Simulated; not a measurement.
## Single-point calculation, with input and output: SnNH$_{2}$

System: SnNH$_{2}$, multiplicity 2.
Method: B3LYP/def2-TZVPP, UKS, core potentials def2-TZVPP.

The geometry was optimised with PBE0/def2-SVP.

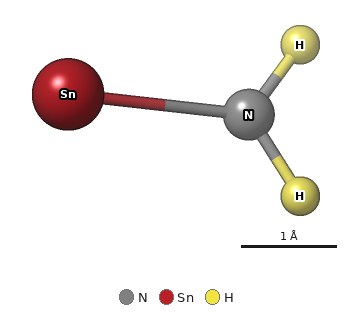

**Figure 1.** The input geometry (ball-and-stick view, seen at a tilt). Sticks mark near contacts. Bond lengths as drawn: H–N 1.02 Å and N–Sn 2.03 Å.

### Input file
```yaml
crystal:
  periodic: [false, false, false]
  atoms:
    - {symbol: "N", position_ang: [-0.298667, 0.482567, -0.398719]}
    - {symbol: Sn, position_ang: [0.343260, -0.047756, 1.455128]}
    - {symbol: H, position_ang: [-0.744739, 1.367172, -0.624744]}
    - {symbol: H, position_ang: [-0.216854, -0.099783, -1.227465]}
basis:
  gaussian:
    orbitals: def2-TZVPP
magnetization:
  spin_polarized: true
  initial_magnetization: 1
hamiltonian:
  xc: {name: B3LYP}
```

Launched with:
```bash
dft run in.yaml --threads 1 --pin off --max-ram 3480MiB --events-out events.jsonl --progress --plain --runs-dir runs
```

### Output
```
Functional definition: B3LYP
  name "B3LYP"
  parameter a0 = 0.2
  parameter ax = 0.72
  parameter ac = 0.81
  exchange = (1 - a0 - ax)*slater_x + ax*b88_x + a0*exact_x
  correlation = (1 - ac)*vwn_rpa_c + ac*lyp_c
705 factors; their error is unknown
mean field evaluation 1: about -7346.9116 eV, gradient 4.9e1 eV
mean field evaluation 2: about -7288.2409 eV, gradient 9.9e1 eV
mean field evaluation 4: about -7356.4618 eV, gradient 6.3e0 eV
mean field evaluation 8: about -7356.6619 eV, gradient 1.7e-1 eV
mean field evaluation 16: about -7356.6620 eV, gradient 6.4e-5 eV
mean field -7356.66198573 eV, -270.3523414510 hartree, gradient 9.9e-6 eV, S^2 0.753092; 2 other end points of the search recorded, 0 dependent functions left out
reference -7356.66218319 eV, -270.3523487074 hartree; 16, 15 occupied and 93, 94 virtual orbitals, 705 factors
Total energy: -7356.66218319 eV, -270.3523487074 hartree
```

### Summary

```json
{"quantity": "outcome", "value": "converged"}
{"quantity": "total energy", "value": "−270.352349 hartree"}
{"quantity": "basis functions", "value": "109"}
{"quantity": "⟨S²⟩", "value": "0.753"}
{"quantity": "SCF solution under orbital rotations", "value": "stable"}
{"quantity": "hardware", "value": "1 thread of Arm Neoverse V2, 24 GiB of memory available, shared host"}
{"quantity": "wall time", "value": "3.9 s"}
{"quantity": "peak memory", "value": "0.18 GiB"}
```
